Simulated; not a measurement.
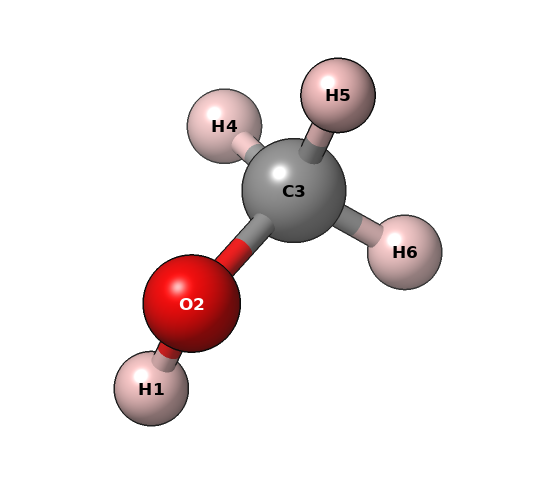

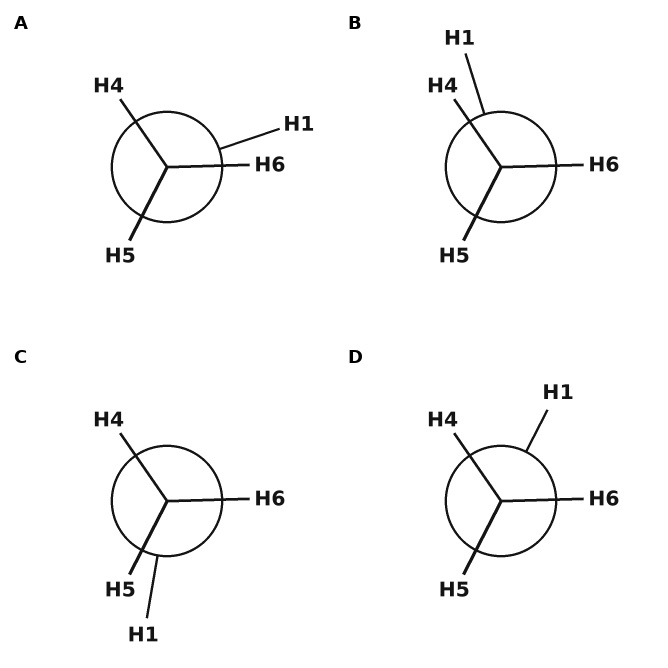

Depth is shown by fading: the farther an atom, the more it takes the colour of the background. Bonds that would overlap in a projection are set slightly apart. The computed structure is the end point of a PBE0-D4/def2-TZVP optimisation.

Q: Which Newman projection shows the view along C3–O2, with C3 in front?

A: D. The torsion angle H4–C3–O2–H1 is 61°, synclinal (gauche).

Cost: the PBE0-D4/def2-TZVP relaxation behind this (6 atoms in its input) took 2.4 s of wall time on 4 threads of Arm Neoverse V1. The host was shared with other jobs. The program was a development build.
